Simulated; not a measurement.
**Br···C2H3N (SMILES [Br-].CC#N) (charge −1): density, localisation and related maps**

Input file:

```
crystal:
  periodic: [false, false, false]
  atoms:
    - {symbol: Br, position_ang: [-0.198274, 0.084489, -3.294584]}
    - {symbol: C, position_ang: [-0.109352, 0.289936, 0.210084]}
    - {symbol: C, position_ang: [0.324842, -0.639439, 1.228067]}
    - {symbol: N, position_ang: [0.668364, -1.372261, 2.047792]}
    - {symbol: H, position_ang: [0.002825, -0.104849, -0.815937]}
    - {symbol: H, position_ang: [-1.163657, 0.532682, 0.352860]}
    - {symbol: H, position_ang: [0.475252, 1.209342, 0.271716]}
basis:
  gaussian: {orbitals: "def2-TZVPPD.json"}
total_charge: -1
hamiltonian: {xc: pbe0, dispersion: d4}
output: {orbitals: {seedname: orbitals}}
```

Command:

```sh
dft run in.yaml --threads 4 --pin off --events-out ev --progress --plain --max-ram 9574MiB
```

Geometry: PBE0-D4/def2-TZVPD.

Method: RKS PBE0-D4/def2-TZVPPD.

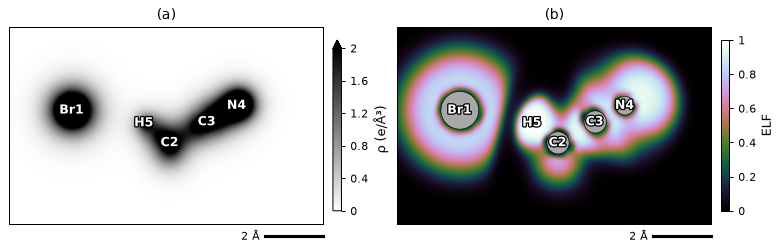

Figure 1. (a) total electron density; (b) electron localisation function on the plane of atoms C3, C2 and H5. Grey discs cover the atomic cores in the ELF map.

### What do the fields say about this system?

- The plane passes through Br, C, N and H nuclei.
- Br1···H5 (2.49 Å): the density falls to about 0.13 e/Å³ on the way; the ELF dips to about 0.10 between them.
- C–N (1.15 Å): the density is about 3.7 e/Å³ at the midpoint; the ELF peaks at about 0.85 between the atoms; a short, multiple covalent bond.
- C–C (1.45 Å): the density is about 1.9 e/Å³ at the midpoint; the ELF peaks at about 0.95 between the atoms (a covalent bond).
- C–H (1.11 Å): ρ at the midpoint is about 2 e/Å³; the ELF climbs to about 1 towards the hydrogen, as it does in any bond to H: a covalent bond by its length.
- The ELF also peaks beside N4, away from the bonds: lone-pair regions.

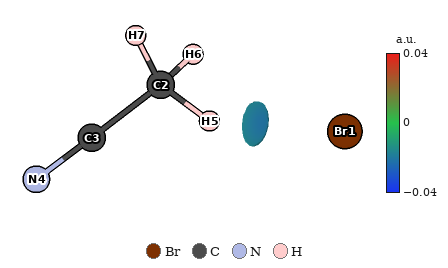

Figure 2. Non-covalent interaction (NCI) plot: the surface where the reduced density gradient is 0.4, for densities under 0.05 a.u., coloured by sign(λ₂)ρ; seen at a tilt.

### Identify the weak interactions.

H5···Br1 (2.5 Å): an attractive contact (blue).

The PBE0-D4/def2-TZVPPD run behind this (7 atoms in its input) took 1.6 s on 4 threads of AMD EPYC 9R14. The host was shared, so the time is rough. The program was a development build.
